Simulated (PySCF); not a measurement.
## Electronic structure of C$_{2}$H$_{7}$N$_{3}$Si in real space

```xyz
13

C    -2.0194   -0.5068    0.3576
N    -0.5869   -0.6788    0.4006
Si    0.5775    0.3454   -0.3188
N     2.0333   -0.5189   -0.5664
C     1.1462    1.7732    0.7662
N     1.4621    2.6535    1.4528
H    -2.5385   -1.4708    0.2230
H    -2.2921    0.1280   -0.4995
H    -2.4316   -0.0247    1.2627
H    -0.2585   -1.3082    1.1259
H    -0.1068    0.9969   -1.4725
H     2.0733   -1.3244   -1.1791
H     2.9326   -0.0635   -0.4666
```

Geometry: PBE0-D3(BJ)/def2-SVP.

The calculation used CAM-B3LYP/def2-SVPD, SCF density, gas phase in PySCF.

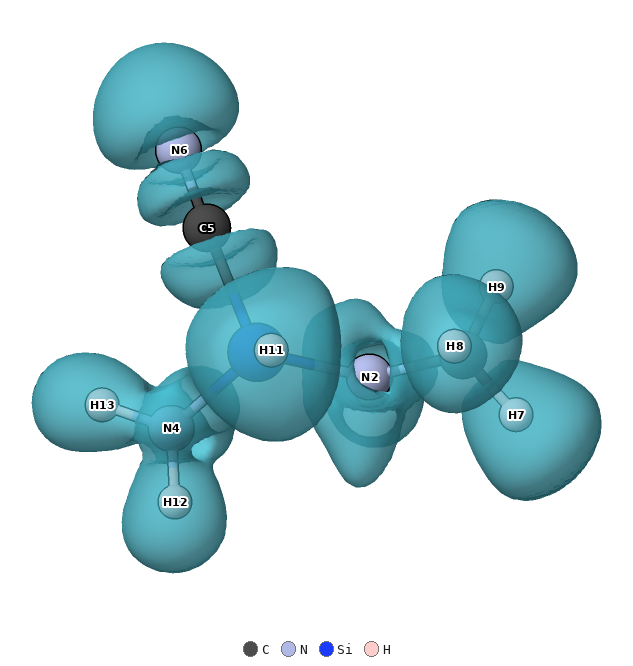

Figure 1. Isosurface of the electron localisation function at 0.75 (cyan), seen at a tilt. Core shells and regions of very low density are left out.

Describe the localisation domains.

Answer. The surface consists of one region between bonded C–N atoms (shared pairs), one region between bonded C–Si atoms (shared pairs), four regions around hydrogen nuclei, one lobe on N, pointing away from the bonds (lone pairs) and two joined regions spread over several atoms (H, N), in which their bonds and any lone pairs are merged. Along the contacts the grid gives the following. C–N (1.16 Å): the ELF peaks at about 0.85 between the atoms: a multiple bond. Si–N (1.71 Å): the ELF peaks at about 0.90 between the atoms: a shared but strongly polarised pair.

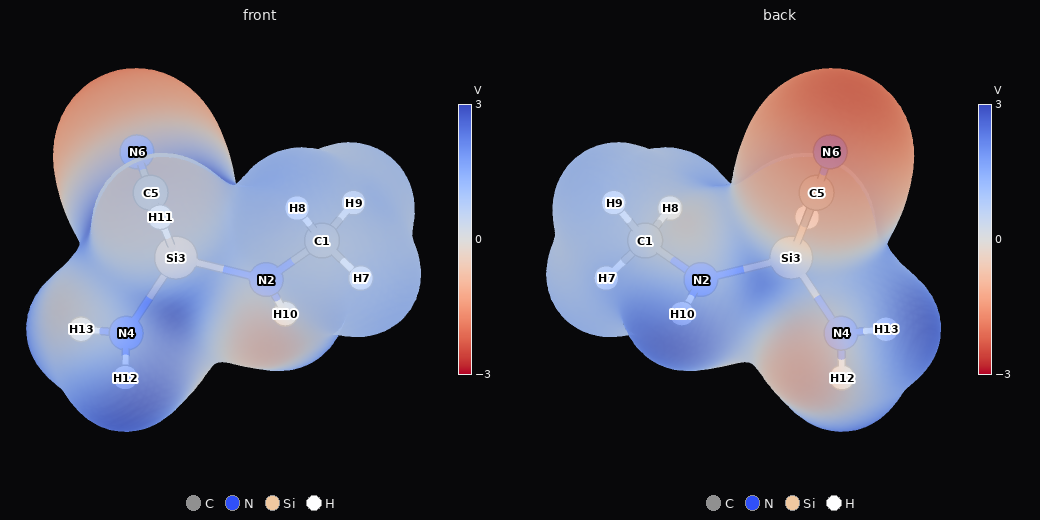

Figure 2. The electrostatic potential painted on the density surface at 0.004 e/bohr³, seen from the front and from behind; the colour scale runs from red (negative) to blue (positive).

Which sites attract a positive test charge, and which a negative one?

Answer. A positive charge is drawn to the negative regions and a negative charge to the positive ones. The most negative region (about −2.1 V) lies over N6, the most positive (about +2.6 V) over H12 and H13. N6 is a likely acceptor of a hydrogen bond.

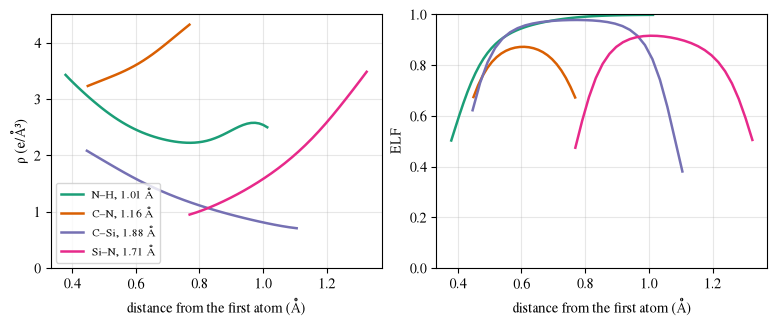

Figure 3. Total electron density and ELF along straight lines between neighbouring atoms. The curves leave out the atomic cores.

What kind of bonding do the profiles show?

Answer. N–H (1.01 Å): ρ is about 2.8 e/Å³ halfway; the ELF climbs to about 1 towards the hydrogen, as it does in any bond to H: a covalent bond by its length.
C–N (1.16 Å): the density is about 3.5 e/Å³ at the midpoint; the ELF peaks at about 0.85 between the atoms: a multiple bond.
C–Si (1.88 Å): ρ is about 0.89 e/Å³ halfway; the ELF peaks at about 1 between the atoms: localised, covalent bonding.
Si–N (1.71 Å): ρ at the midpoint is about 1.1 e/Å³; the ELF peaks at about 0.90 between the atoms; a shared but strongly polarised pair.

Cost: the TDDFT CAM-B3LYP/def2-SVPD run behind this (13 atoms in its input) needed 1.9 min of wall time on one thread of Intel Xeon Platinum 8488C, with a peak memory of 0.98 GiB. The host was shared, so the time is rough.
